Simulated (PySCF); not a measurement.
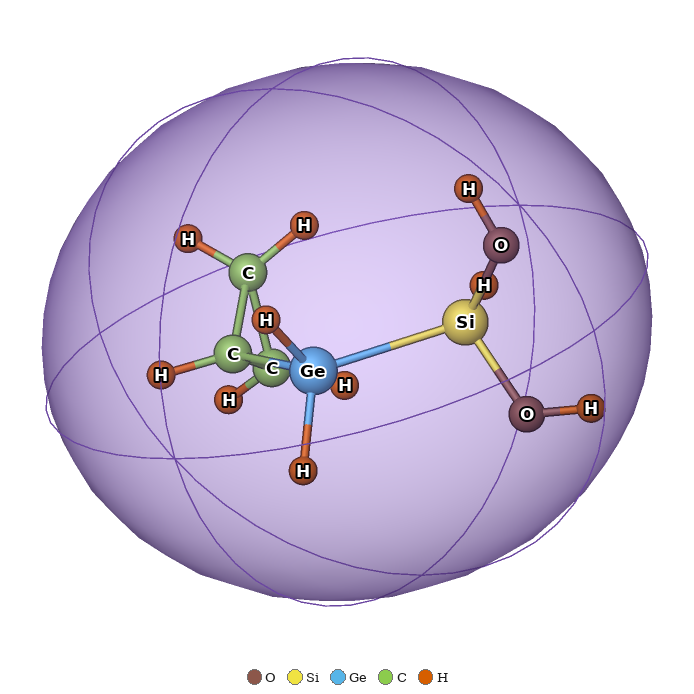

The ellipsoid shows the static dipole polarisability: its half-axes are proportional to the principal values. The geometry was computed by an optimisation with GFN2-xTB. No frequency run is at hand to confirm it as a minimum. Computed with ωB97X-D/def2-SVPD (PySCF 2.14.0).

> How large and how anisotropic is the polarisability?

Principal values 86.9, 95.7, 104.3 bohr³; mean 95.6 bohr³ (14.17 Å³); anisotropy 15.1 bohr³, so the longest axis is 1.20 times the shortest.

The geometry is semi-empirical. Around Ge, Si such bond lengths and angles can be off by a tenth of an ångström or more and by several degrees, and values that hang on the shape move with them.

Cost: the TDDFT wB97X-D/def2-SVPD run behind this (17 atoms in its input) took 81 s of wall time on one thread of Arm Neoverse V1, with a peak memory of 1.1 GiB. The host was shared with other jobs, which can slow a run.
